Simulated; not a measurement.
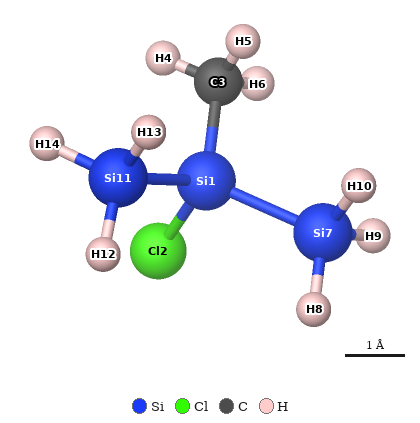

**Figure 1.** The structure as given in the input (ball-and-stick view, seen at a tilt; atoms are numbered from 1 in the order of the input). Bond lengths as drawn: Cl–Si 2.12 Å, C–H 1.08 Å, C–Si 1.87 Å, H–Si 1.42 Å and Si–Si 2.26 Å.

**CH9ClSi3: molecular dynamics (part 1 of 4)**

CH9ClSi3, computed with RHF/STO-3G.

It belongs to a series of runs on one base structure; here: dynamics from the start. Figures and captions count atoms from 1; the log counts them from 0 in places.

### Input
```yaml
crystal:
  periodic: [false, false, false]
  atoms:
    - { symbol: Si, position_ang: [-0.019004, -0.039001, -0.089304] }
    - { symbol: Cl, position_ang: [0.065145, -0.229605, 2.017257] }
    - { symbol: C, position_ang: [1.764264, 0.060864, -0.644922] }
    - { symbol: H, position_ang: [2.316538, -0.827853, -0.367538] }
    - { symbol: H, position_ang: [1.821505, 0.162213, -1.722129] }
    - { symbol: H, position_ang: [2.269343, 0.911943, -0.206384] }
    - { symbol: Si, position_ang: [-1.114451, 1.883905, -0.540743] }
    - { symbol: H, position_ang: [-2.452612, 1.825763, -0.062071] }
    - { symbol: H, position_ang: [-0.45293, 2.993512, 0.054716] }
    - { symbol: H, position_ang: [-1.150003, 2.078462, -1.950462] }
    - { symbol: Si, position_ang: [-1.010579, -1.904799, -0.887517] }
    - { symbol: H, position_ang: [-2.320072, -2.047017, -0.351605] }
    - { symbol: H, position_ang: [-1.113035, -1.808891, -2.303824] }
    - { symbol: H, position_ang: [-0.245508, -3.059396, -0.564973] }
basis:
  gaussian: { orbitals: STO-3G }
hamiltonian:
  xc: hf
md:
  timestep: 0.5
  n_steps: 250
  ensemble: nve
  temperature: 100.0
  initial_velocities: maxwell_boltzmann
  seed: 915740
```

Launched with:
```bash
dft run input.yaml --threads 1 --pin off --max-ram 2048MiB --backend cpu --events-out ev --progress --plain --runs-dir out
```

### The program's output
```
Engine: dft, aarch64-unknown-linux-gnu
Functional definition: HF
  exchange = exact_x
  correlation = 0
657 factors; integrals over basis functions are off by at most 1.4e-5 eV
mean field evaluation 1: about -36846.9634 eV, gradient 1.7e1 eV
mean field evaluation 2: about -36847.0411 eV, gradient 1.7e1 eV
mean field evaluation 4: about -36848.5326 eV, gradient 8.4e-1 eV
mean field evaluation 8: about -36848.5364 eV, gradient 1.4e-5 eV
mean field -36848.53639452 eV, -1354.1587356636 hartree, gradient 1.6e-5 eV, S^2 0.000000; 0 other end points of the search recorded, 0 dependent functions left out
the calculation of the forces begins
reference -36848.53639452 eV, -1354.1587356636 hartree; 37, 37 occupied and 13, 13 virtual orbitals, 657 factors
md step     0: t =     0.00 fs  T =   100.0 K  F+E_penalty+E_count = -36848.53639452 eV  E_kin = 0.155112 eV  conserved = -36848.38128252 eV  (24 SCF iters)
these checks for a lower state are left out or cut short: starts, cluster_reference, orbital_swaps, neighbouring_geometries, increment
657 factors; integrals over basis functions are off by at most 1.4e-5 eV
mean field -36848.53197312 eV, -1354.1585731802 hartree, gradient 7.0e-5 eV, S^2 0.000000; 0 other end points of the search recorded, 0 dependent functions left out
the calculation of the forces begins
reference -36848.53197312 eV, -1354.1585731802 hartree; 37, 37 occupied and 13, 13 virtual orbitals, 657 factors
md step     1: t =     0.50 fs  T =    97.2 K  F+E_penalty+E_count = -36848.53197312 eV  E_kin = 0.150782 eV  conserved = -36848.38119161 eV  (20 SCF iters)
[... from here on the SCF iterations and repeated set-up lines of each step are left out, up to the last step ...]
md step     2: t =     1.00 fs  T =    89.9 K  F+E_penalty+E_count = -36848.52047349 eV  E_kin = 0.139504 eV  conserved = -36848.38096980 eV  (20 SCF iters)
md step     3: t =     1.50 fs  T =    80.4 K  F+E_penalty+E_count = -36848.50535414 eV  E_kin = 0.124654 eV  conserved = -36848.38069984 eV  (21 SCF iters)
md step     4: t =     2.00 fs  T =    71.2 K  F+E_penalty+E_count = -36848.49083947 eV  E_kin = 0.110364 eV  conserved = -36848.38047591 eV  (20 SCF iters)
md step     5: t =     2.50 fs  T =    64.5 K  F+E_penalty+E_count = -36848.48044189 eV  E_kin = 0.100071 eV  conserved = -36848.38037088 eV  (21 SCF iters)
md step     6: t =     3.00 fs  T =    61.5 K  F+E_penalty+E_count = -36848.47581095 eV  E_kin = 0.095397 eV  conserved = -36848.38041421 eV  (21 SCF iters)
md step     7: t =     3.50 fs  T =    61.7 K  F+E_penalty+E_count = -36848.47627878 eV  E_kin = 0.095698 eV  conserved = -36848.38058092 eV  (20 SCF iters)
md step     8: t =     4.00 fs  T =    63.5 K  F+E_penalty+E_count = -36848.47925920 eV  E_kin = 0.098460 eV  conserved = -36848.38079934 eV  (20 SCF iters)
md step     9: t =     4.50 fs  T =    64.7 K  F+E_penalty+E_count = -36848.48137106 eV  E_kin = 0.100394 eV  conserved = -36848.38097723 eV  (20 SCF iters)
md step    10: t =     5.00 fs  T =    63.7 K  F+E_penalty+E_count = -36848.47987600 eV  E_kin = 0.098838 eV  conserved = -36848.38103798 eV  (20 SCF iters)
md step    11: t =     5.50 fs  T =    59.9 K  F+E_penalty+E_count = -36848.47385026 eV  E_kin = 0.092893 eV  conserved = -36848.38095758 eV  (21 SCF iters)
md step    12: t =     6.00 fs  T =    54.0 K  F+E_penalty+E_count = -36848.46454232 eV  E_kin = 0.083763 eV  conserved = -36848.38077920 eV  (20 SCF iters)
md step    13: t =     6.50 fs  T =    47.8 K  F+E_penalty+E_count = -36848.45470397 eV  E_kin = 0.074112 eV  conserved = -36848.38059224 eV  (20 SCF iters)
md step    14: t =     7.00 fs  T =    43.0 K  F+E_penalty+E_count = -36848.44721963 eV  E_kin = 0.066737 eV  conserved = -36848.38048311 eV  (21 SCF iters)
md step    15: t =     7.50 fs  T =    40.8 K  F+E_penalty+E_count = -36848.44378986 eV  E_kin = 0.063304 eV  conserved = -36848.38048629 eV  (20 SCF iters)
md step    16: t =     8.00 fs  T =    41.1 K  F+E_penalty+E_count = -36848.44439486 eV  E_kin = 0.063823 eV  conserved = -36848.38057217 eV  (20 SCF iters)
md step    17: t =     8.50 fs  T =    43.2 K  F+E_penalty+E_count = -36848.44772210 eV  E_kin = 0.067044 eV  conserved = -36848.38067804 eV  (21 SCF iters)
md step    18: t =     9.00 fs  T =    46.0 K  F+E_penalty+E_count = -36848.45211475 eV  E_kin = 0.071363 eV  conserved = -36848.38075157 eV  (22 SCF iters)
md step    19: t =     9.50 fs  T =    48.7 K  F+E_penalty+E_count = -36848.45638368 eV  E_kin = 0.075607 eV  conserved = -36848.38077628 eV  (21 SCF iters)
md step    20: t =    10.00 fs  T =    51.1 K  F+E_penalty+E_count = -36848.46008596 eV  E_kin = 0.079317 eV  conserved = -36848.38076885 eV  (20 SCF iters)
md step    21: t =    10.50 fs  T =    53.2 K  F+E_penalty+E_count = -36848.46329683 eV  E_kin = 0.082539 eV  conserved = -36848.38075793 eV  (21 SCF iters)
md step    22: t =    11.00 fs  T =    55.1 K  F+E_penalty+E_count = -36848.46617324 eV  E_kin = 0.085408 eV  conserved = -36848.38076517 eV  (20 SCF iters)
md step    23: t =    11.50 fs  T =    56.6 K  F+E_penalty+E_count = -36848.46861235 eV  E_kin = 0.087818 eV  conserved = -36848.38079449 eV  (40 SCF iters)
md step    24: t =    12.00 fs  T =    57.6 K  F+E_penalty+E_count = -36848.47017526 eV  E_kin = 0.089341 eV  conserved = -36848.38083389 eV  (21 SCF iters)
md step    25: t =    12.50 fs  T =    57.6 K  F+E_penalty+E_count = -36848.47027287 eV  E_kin = 0.089412 eV  conserved = -36848.38086101 eV  (20 SCF iters)
md step    26: t =    13.00 fs  T =    56.5 K  F+E_penalty+E_count = -36848.46851273 eV  E_kin = 0.087659 eV  conserved = -36848.38085344 eV  (20 SCF iters)
md step    27: t =    13.50 fs  T =    54.3 K  F+E_penalty+E_count = -36848.46505450 eV  E_kin = 0.084256 eV  conserved = -36848.38079801 eV  (20 SCF iters)
md step    28: t =    14.00 fs  T =    51.7 K  F+E_penalty+E_count = -36848.46081978 eV  E_kin = 0.080122 eV  conserved = -36848.38069817 eV  (20 SCF iters)
md step    29: t =    14.50 fs  T =    49.5 K  F+E_penalty+E_count = -36848.45741482 eV  E_kin = 0.076832 eV  conserved = -36848.38058316 eV  (21 SCF iters)
md step    30: t =    15.00 fs  T =    49.1 K  F+E_penalty+E_count = -36848.45665815 eV  E_kin = 0.076154 eV  conserved = -36848.38050366 eV  (20 SCF iters)
md step    31: t =    15.50 fs  T =    51.1 K  F+E_penalty+E_count = -36848.45977906 eV  E_kin = 0.079266 eV  conserved = -36848.38051309 eV  (20 SCF iters)
md step    32: t =    16.00 fs  T =    55.4 K  F+E_penalty+E_count = -36848.46660732 eV  E_kin = 0.085975 eV  conserved = -36848.38063192 eV  (20 SCF iters)
md step    33: t =    16.50 fs  T =    60.9 K  F+E_penalty+E_count = -36848.47527431 eV  E_kin = 0.094450 eV  conserved = -36848.38082417 eV  (20 SCF iters)
md step    34: t =    17.00 fs  T =    65.6 K  F+E_penalty+E_count = -36848.48277585 eV  E_kin = 0.101768 eV  conserved = -36848.38100794 eV  (20 SCF iters)
md step    35: t =    17.50 fs  T =    67.8 K  F+E_penalty+E_count = -36848.48623544 eV  E_kin = 0.105137 eV  conserved = -36848.38109801 eV  (21 SCF iters)
md step    36: t =    18.00 fs  T =    66.5 K  F+E_penalty+E_count = -36848.48421980 eV  E_kin = 0.103169 eV  conserved = -36848.38105129 eV  (20 SCF iters)
md step    37: t =    18.50 fs  T =    62.2 K  F+E_penalty+E_count = -36848.47741032 eV  E_kin = 0.096523 eV  conserved = -36848.38088751 eV  (20 SCF iters)
md step    38: t =    19.00 fs  T =    56.5 K  F+E_penalty+E_count = -36848.46832439 eV  E_kin = 0.087652 eV  conserved = -36848.38067235 eV  (21 SCF iters)
md step    39: t =    19.50 fs  T =    51.5 K  F+E_penalty+E_count = -36848.46030248 eV  E_kin = 0.079816 eV  conserved = -36848.38048638 eV  (21 SCF iters)
md step    40: t =    20.00 fs  T =    48.9 K  F+E_penalty+E_count = -36848.45625091 eV  E_kin = 0.075857 eV  conserved = -36848.38039371 eV  (21 SCF iters)
md step    41: t =    20.50 fs  T =    49.8 K  F+E_penalty+E_count = -36848.45763091 eV  E_kin = 0.077209 eV  conserved = -36848.38042240 eV  (21 SCF iters)
md step    42: t =    21.00 fs  T =    53.8 K  F+E_penalty+E_count = -36848.46400053 eV  E_kin = 0.083439 eV  conserved = -36848.38056105 eV  (20 SCF iters)
md step    43: t =    21.50 fs  T =    59.6 K  F+E_penalty+E_count = -36848.47319027 eV  E_kin = 0.092427 eV  conserved = -36848.38076363 eV  (20 SCF iters)
md step    44: t =    22.00 fs  T =    65.2 K  F+E_penalty+E_count = -36848.48203209 eV  E_kin = 0.101069 eV  conserved = -36848.38096319 eV  (20 SCF iters)
md step    45: t =    22.50 fs  T =    68.6 K  F+E_penalty+E_count = -36848.48743150 eV  E_kin = 0.106343 eV  conserved = -36848.38108856 eV  (21 SCF iters)
md step    46: t =    23.00 fs  T =    68.6 K  F+E_penalty+E_count = -36848.48748061 eV  E_kin = 0.106391 eV  conserved = -36848.38108974 eV  (20 SCF iters)
md step    47: t =    23.50 fs  T =    65.3 K  F+E_penalty+E_count = -36848.48222030 eV  E_kin = 0.101258 eV  conserved = -36848.38096185 eV  (20 SCF iters)
md step    48: t =    24.00 fs  T =    59.9 K  F+E_penalty+E_count = -36848.47369039 eV  E_kin = 0.092935 eV  conserved = -36848.38075546 eV  (21 SCF iters)
md step    49: t =    24.50 fs  T =    54.5 K  F+E_penalty+E_count = -36848.46513332 eV  E_kin = 0.084575 eV  conserved = -36848.38055802 eV  (20 SCF iters)
md step    50: t =    25.00 fs  T =    51.1 K  F+E_penalty+E_count = -36848.45963888 eV  E_kin = 0.079187 eV  conserved = -36848.38045172 eV  (20 SCF iters)
md step    51: t =    25.50 fs  T =    50.5 K  F+E_penalty+E_count = -36848.45887748 eV  E_kin = 0.078406 eV  conserved = -36848.38047187 eV  (21 SCF iters)
md step    52: t =    26.00 fs  T =    52.8 K  F+E_penalty+E_count = -36848.46255916 eV  E_kin = 0.081967 eV  conserved = -36848.38059235 eV  (20 SCF iters)
md step    53: t =    26.50 fs  T =    56.8 K  F+E_penalty+E_count = -36848.46882243 eV  E_kin = 0.088073 eV  conserved = -36848.38074909 eV  (21 SCF iters)
md step    54: t =    27.00 fs  T =    60.8 K  F+E_penalty+E_count = -36848.47520710 eV  E_kin = 0.094327 eV  conserved = -36848.38087975 eV  (20 SCF iters)
md step    55: t =    27.50 fs  T =    63.6 K  F+E_penalty+E_count = -36848.47962498 eV  E_kin = 0.098675 eV  conserved = -36848.38095041 eV  (21 SCF iters)
md step    56: t =    28.00 fs  T =    64.4 K  F+E_penalty+E_count = -36848.48091067 eV  E_kin = 0.099952 eV  conserved = -36848.38095818 eV  (20 SCF iters)
md step    57: t =    28.50 fs  T =    63.2 K  F+E_penalty+E_count = -36848.47888144 eV  E_kin = 0.097960 eV  conserved = -36848.38092105 eV  (20 SCF iters)
md step    58: t =    29.00 fs  T =    60.1 K  F+E_penalty+E_count = -36848.47407327 eV  E_kin = 0.093211 eV  conserved = -36848.38086212 eV  (20 SCF iters)
md step    59: t =    29.50 fs  T =    55.8 K  F+E_penalty+E_count = -36848.46738255 eV  E_kin = 0.086582 eV  conserved = -36848.38080081 eV  (21 SCF iters)
md step    60: t =    30.00 fs  T =    50.9 K  F+E_penalty+E_count = -36848.45976078 eV  E_kin = 0.079013 eV  conserved = -36848.38074821 eV  (20 SCF iters)
md step    61: t =    30.50 fs  T =    46.0 K  F+E_penalty+E_count = -36848.45202892 eV  E_kin = 0.071320 eV  conserved = -36848.38070882 eV  (21 SCF iters)
md step    62: t =    31.00 fs  T =    41.3 K  F+E_penalty+E_count = -36848.44481625 eV  E_kin = 0.064137 eV  conserved = -36848.38067905 eV  (20 SCF iters)
md step    63: t =    31.50 fs  T =    37.4 K  F+E_penalty+E_count = -36848.43861819 eV  E_kin = 0.057967 eV  conserved = -36848.38065076 eV  (38 SCF iters)
md step    64: t =    32.00 fs  T =    34.4 K  F+E_penalty+E_count = -36848.43391229 eV  E_kin = 0.053292 eV  conserved = -36848.38062078 eV  (21 SCF iters)
md step    65: t =    32.50 fs  T =    32.6 K  F+E_penalty+E_count = -36848.43120298 eV  E_kin = 0.050607 eV  conserved = -36848.38059609 eV  (19 SCF iters)
md step    66: t =    33.00 fs  T =    32.4 K  F+E_penalty+E_count = -36848.43087940 eV  E_kin = 0.050279 eV  conserved = -36848.38059997 eV  (20 SCF iters)
md step    67: t =    33.50 fs  T =    33.7 K  F+E_penalty+E_count = -36848.43286678 eV  E_kin = 0.052212 eV  conserved = -36848.38065433 eV  (19 SCF iters)
md step    68: t =    34.00 fs  T =    35.8 K  F+E_penalty+E_count = -36848.43630821 eV  E_kin = 0.055551 eV  conserved = -36848.38075699 eV  (19 SCF iters)
md step    69: t =    34.50 fs  T =    37.9 K  F+E_penalty+E_count = -36848.43962160 eV  E_kin = 0.058753 eV  conserved = -36848.38086877 eV  (21 SCF iters)
md step    70: t =    35.00 fs  T =    38.8 K  F+E_penalty+E_count = -36848.44110941 eV  E_kin = 0.060181 eV  conserved = -36848.38092883 eV  (20 SCF iters)
md step    71: t =    35.50 fs  T =    38.0 K  F+E_penalty+E_count = -36848.43987958 eV  E_kin = 0.058987 eV  conserved = -36848.38089257 eV  (20 SCF iters)
md step    72: t =    36.00 fs  T =    35.9 K  F+E_penalty+E_count = -36848.43651230 eV  E_kin = 0.055748 eV  conserved = -36848.38076469 eV  (22 SCF iters)
md step    73: t =    36.50 fs  T =    33.8 K  F+E_penalty+E_count = -36848.43298666 eV  E_kin = 0.052386 eV  conserved = -36848.38060021 eV  (22 SCF iters)
md step    74: t =    37.00 fs  T =    33.1 K  F+E_penalty+E_count = -36848.43183479 eV  E_kin = 0.051358 eV  conserved = -36848.38047709 eV  (22 SCF iters)
md step    75: t =    37.50 fs  T =    35.1 K  F+E_penalty+E_count = -36848.43495425 eV  E_kin = 0.054500 eV  conserved = -36848.38045387 eV  (22 SCF iters)
md step    76: t =    38.00 fs  T =    40.1 K  F+E_penalty+E_count = -36848.44269913 eV  E_kin = 0.062155 eV  conserved = -36848.38054403 eV  (22 SCF iters)
md step    77: t =    38.50 fs  T =    47.0 K  F+E_penalty+E_count = -36848.45366213 eV  E_kin = 0.072948 eV  conserved = -36848.38071394 eV  (22 SCF iters)
md step    78: t =    39.00 fs  T =    54.3 K  F+E_penalty+E_count = -36848.46518229 eV  E_kin = 0.084279 eV  conserved = -36848.38090303 eV  (20 SCF iters)
md step    79: t =    39.50 fs  T =    60.1 K  F+E_penalty+E_count = -36848.47428690 eV  E_kin = 0.093239 eV  conserved = -36848.38104834 eV  (20 SCF iters)
md step    80: t =    40.00 fs  T =    62.9 K  F+E_penalty+E_count = -36848.47867716 eV  E_kin = 0.097571 eV  conserved = -36848.38110568 eV  (21 SCF iters)
md step    81: t =    40.50 fs  T =    62.1 K  F+E_penalty+E_count = -36848.47743332 eV  E_kin = 0.096373 eV  conserved = -36848.38105995 eV  (21 SCF iters)
md step    82: t =    41.00 fs  T =    58.2 K  F+E_penalty+E_count = -36848.47126039 eV  E_kin = 0.090332 eV  conserved = -36848.38092808 eV  (21 SCF iters)
md step    83: t =    41.50 fs  T =    52.5 K  F+E_penalty+E_count = -36848.46221934 eV  E_kin = 0.081464 eV  conserved = -36848.38075539 eV  (20 SCF iters)
md step    84: t =    42.00 fs  T =    46.7 K  F+E_penalty+E_count = -36848.45300947 eV  E_kin = 0.072407 eV  conserved = -36848.38060269 eV  (21 SCF iters)
md step    85: t =    42.50 fs  T =    42.2 K  F+E_penalty+E_count = -36848.44601794 eV  E_kin = 0.065495 eV  conserved = -36848.38052306 eV  (20 SCF iters)
md step    86: t =    43.00 fs  T =    39.9 K  F+E_penalty+E_count = -36848.44249858 eV  E_kin = 0.061961 eV  conserved = -36848.38053743 eV  (20 SCF iters)
md step    87: t =    43.50 fs  T =    39.7 K  F+E_penalty+E_count = -36848.44225109 eV  E_kin = 0.061627 eV  conserved = -36848.38062405 eV  (21 SCF iters)
md step    88: t =    44.00 fs  T =    40.8 K  F+E_penalty+E_count = -36848.44395293 eV  E_kin = 0.063221 eV  conserved = -36848.38073202 eV  (20 SCF iters)
md step    89: t =    44.50 fs  T =    42.0 K  F+E_penalty+E_count = -36848.44593549 eV  E_kin = 0.065124 eV  conserved = -36848.38081152 eV  (20 SCF iters)
md step    90: t =    45.00 fs  T =    42.6 K  F+E_penalty+E_count = -36848.44695082 eV  E_kin = 0.066111 eV  conserved = -36848.38083966 eV  (20 SCF iters)
md step    91: t =    45.50 fs  T =    42.4 K  F+E_penalty+E_count = -36848.44653727 eV  E_kin = 0.065712 eV  conserved = -36848.38082496 eV  (20 SCF iters)
md step    92: t =    46.00 fs  T =    41.3 K  F+E_penalty+E_count = -36848.44490734 eV  E_kin = 0.064116 eV  conserved = -36848.38079128 eV  (20 SCF iters)
md step    93: t =    46.50 fs  T =    39.9 K  F+E_penalty+E_count = -36848.44259183 eV  E_kin = 0.061835 eV  conserved = -36848.38075722 eV  (20 SCF iters)
md step    94: t =    47.00 fs  T =    38.3 K  F+E_penalty+E_count = -36848.44015104 eV  E_kin = 0.059425 eV  conserved = -36848.38072603 eV  (20 SCF iters)
md step    95: t =    47.50 fs  T =    37.0 K  F+E_penalty+E_count = -36848.43810014 eV  E_kin = 0.057406 eV  conserved = -36848.38069371 eV  (21 SCF iters)
md step    96: t =    48.00 fs  T =    36.3 K  F+E_penalty+E_count = -36848.43695539 eV  E_kin = 0.056295 eV  conserved = -36848.38065992 eV  (21 SCF iters)
md step    97: t =    48.50 fs  T =    36.5 K  F+E_penalty+E_count = -36848.43723305 eV  E_kin = 0.056599 eV  conserved = -36848.38063383 eV  (20 SCF iters)
md step    98: t =    49.00 fs  T =    37.8 K  F+E_penalty+E_count = -36848.43932256 eV  E_kin = 0.058695 eV  conserved = -36848.38062764 eV  (21 SCF iters)
md step    99: t =    49.50 fs  T =    40.4 K  F+E_penalty+E_count = -36848.44331059 eV  E_kin = 0.062662 eV  conserved = -36848.38064813 eV  (21 SCF iters)
md step   100: t =    50.00 fs  T =    44.0 K  F+E_penalty+E_count = -36848.44887637 eV  E_kin = 0.068183 eV  conserved = -36848.38069378 eV  (40 SCF iters)
md step   101: t =    50.50 fs  T =    48.1 K  F+E_penalty+E_count = -36848.45530372 eV  E_kin = 0.074546 eV  conserved = -36848.38075807 eV  (20 SCF iters)
md step   102: t =    51.00 fs  T =    52.0 K  F+E_penalty+E_count = -36848.46156685 eV  E_kin = 0.080733 eV  conserved = -36848.38083403 eV  (21 SCF iters)
md step   103: t =    51.50 fs  T =    55.1 K  F+E_penalty+E_count = -36848.46644489 eV  E_kin = 0.085534 eV  conserved = -36848.38091094 eV  (20 SCF iters)
md step   104: t =    52.00 fs  T =    56.6 K  F+E_penalty+E_count = -36848.46870899 eV  E_kin = 0.087741 eV  conserved = -36848.38096823 eV  (21 SCF iters)
md step   105: t =    52.50 fs  T =    55.8 K  F+E_penalty+E_count = -36848.46746252 eV  E_kin = 0.086486 eV  conserved = -36848.38097637 eV  (21 SCF iters)
md step   106: t =    53.00 fs  T =    52.7 K  F+E_penalty+E_count = -36848.46260450 eV  E_kin = 0.081694 eV  conserved = -36848.38091049 eV  (21 SCF iters)
md step   107: t =    53.50 fs  T =    48.0 K  F+E_penalty+E_count = -36848.45519199 eV  E_kin = 0.074418 eV  conserved = -36848.38077411 eV  (20 SCF iters)
md step   108: t =    54.00 fs  T =    43.0 K  F+E_penalty+E_count = -36848.44737209 eV  E_kin = 0.066764 eV  conserved = -36848.38060835 eV  (20 SCF iters)
md step   109: t =    54.50 fs  T =    39.5 K  F+E_penalty+E_count = -36848.44172918 eV  E_kin = 0.061248 eV  conserved = -36848.38048069 eV  (21 SCF iters)
md step   110: t =    55.00 fs  T =    38.5 K  F+E_penalty+E_count = -36848.44023838 eV  E_kin = 0.059786 eV  conserved = -36848.38045223 eV  (20 SCF iters)
md step   111: t =    55.50 fs  T =    40.5 K  F+E_penalty+E_count = -36848.44332985 eV  E_kin = 0.062787 eV  conserved = -36848.38054329 eV  (20 SCF iters)
md step   112: t =    56.00 fs  T =    44.4 K  F+E_penalty+E_count = -36848.44958038 eV  E_kin = 0.068860 eV  conserved = -36848.38072039 eV  (21 SCF iters)
md step   113: t =    56.50 fs  T =    48.6 K  F+E_penalty+E_count = -36848.45622689 eV  E_kin = 0.075314 eV  conserved = -36848.38091326 eV  (21 SCF iters)
md step   114: t =    57.00 fs  T =    51.1 K  F+E_penalty+E_count = -36848.46025576 eV  E_kin = 0.079208 eV  conserved = -36848.38104733 eV  (21 SCF iters)
md step   115: t =    57.50 fs  T =    50.6 K  F+E_penalty+E_count = -36848.45956848 eV  E_kin = 0.078495 eV  conserved = -36848.38107393 eV  (20 SCF iters)
md step   116: t =    58.00 fs  T =    46.9 K  F+E_penalty+E_count = -36848.45375484 eV  E_kin = 0.072771 eV  conserved = -36848.38098386 eV  (20 SCF iters)
md step   117: t =    58.50 fs  T =    40.9 K  F+E_penalty+E_count = -36848.44423405 eV  E_kin = 0.063424 eV  conserved = -36848.38080959 eV  (20 SCF iters)
md step   118: t =    59.00 fs  T =    34.3 K  F+E_penalty+E_count = -36848.43374847 eV  E_kin = 0.053136 eV  conserved = -36848.38061243 eV  (20 SCF iters)
```

Cost: the run behind this (14 atoms in its input) took 4.5 min on one thread of Arm Neoverse V2, with a peak memory of 0.11 GiB. The host was shared, and the program was a development build.
